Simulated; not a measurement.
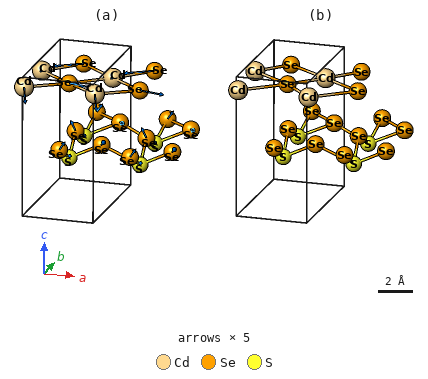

The structure of solid CdSe$_{3}$S (a generated structure, set up in P1) (coarse preliminary run) before (left) and after (right) a relaxation, at one scale. The blue arrows give the displacements (the part carried along by the change of the cell is left out), magnified 5 times.

Style: ball-and-stick. Shown: the cell of the calculation, repeated 2 × 1 × 1 with one cell outlined, slightly off an axis.

Computed with an electronic-structure code, DFT PBE, scalar-relativistic, plane waves, PAW.

Input
```yaml
crystal:
  lattice:
    - [-0.0464251192, -4.3340016191, 0.0721415695]
    - [-8.5795718578, -0.0928502384, -0.0451781113]
    - [-0.0457670411, 0.1461639753, -8.5430164298]
  atoms:
    - { symbol: Cd, position: [1.0146921799, 0.4909455269, 0.9132915271] }
    - { symbol: Cd, position: [0.0189052686, 0.0051585669, 0.9287944457] }
    - { symbol: Se, position: [0.4685838508, 0.7459267296, 0.9169466006] }
    - { symbol: Se, position: [0.528857158, 0.2403995521, 0.9169738053] }
    - { symbol: Se, position: [0.5208216859, 0.9992688362, 0.5027841083] }
    - { symbol: Se, position: [0.4880255411, 0.4958554397, 0.5020135645] }
    - { symbol: Se, position: [0.9832968981, 0.7476471776, 0.5207444142] }
    - { symbol: Se, position: [-0.0170312102, 0.2536315515, 0.4938353445] }
    - { symbol: S, position: [0.4723993311, 0.7517041861, 0.3945383196] }
    - { symbol: S, position: [0.5214492969, 0.2694624335, 0.3742778699] }
basis:
  ecutwfc: 420
kpoints:
  mp_grid: { grid: [6, 4, 4] }
hamiltonian:
  xc: pbe
scf:
  occupations: { method: gaussian, width: 0.2 }
  lower_state_search: "off"
output:
  forces: true
  stress: true
  eigenvalues: true
relax:
  adjacent_minimum: "off"
  f_tol: 0.025
  max_steps: 60
  cell: { stress_tol: 0.25 }
```

Command:
```bash
dft run input.yaml --threads 1 --pin off --max-ram 2560MiB --backend cpu --events-out ev --progress --plain --runs-dir out
```

### Summarise the run.

The run was cut off at its time limit before the relaxation converged, so the last structure is only a point on the way. The atom that moves furthest relative to the cell is Se3 (0.38 Å roughly along −a). Largest moves by element: Se 0.38 Å, Cd 0.21 Å, S 0.07 Å. The drawn cell changes as follows: a 4.335 → 4.301 Å (−0.8 %), b 8.580 → 8.382 Å (−2.3 %), c 8.544 → 8.571 Å (+0.3 %), α 89.4° → 89.6°, β 91.9° → 92.1°, γ 88.8° → 88.0°; the volume changes by −2.8 %. Near-neighbour distances that change, for instance: Cd1–Se3 2.973 → 2.659 Å, Cd2–Se3 3.296 → 3.603 Å, Cd2–Se3 (another image) 2.931 → 2.663 Å, Cd1–Se4 3.042 → 2.778 Å. Among the angles between lasting bonds that change: Cd1–Se3–Cd2 96.8° → 106.9°, Cd1–Se4–Cd2 89.1° → 97.5°, Cd1–Se4–Cd2 86.4° → 78.8°. The space group stays P1 (No. 1). The energy falls by 76.1 meV per atom in 2 geometry steps. The largest force component goes from 0.73 to 0.84 eV/Å. The pressure goes from −0.77 to 0.99 GPa.

Limits of the set-up: layers or molecules are held without a dispersion correction, so their spacing is unreliable.

The PBE cell relaxation behind this (10 atoms in its input) was stopped at its time limit after 7.9 min of wall time on one thread of Intel Xeon Platinum 8259CL (Skylake/Cascade Lake), with a peak memory of 1.2 GiB. The host was shared, and the program was a development build.
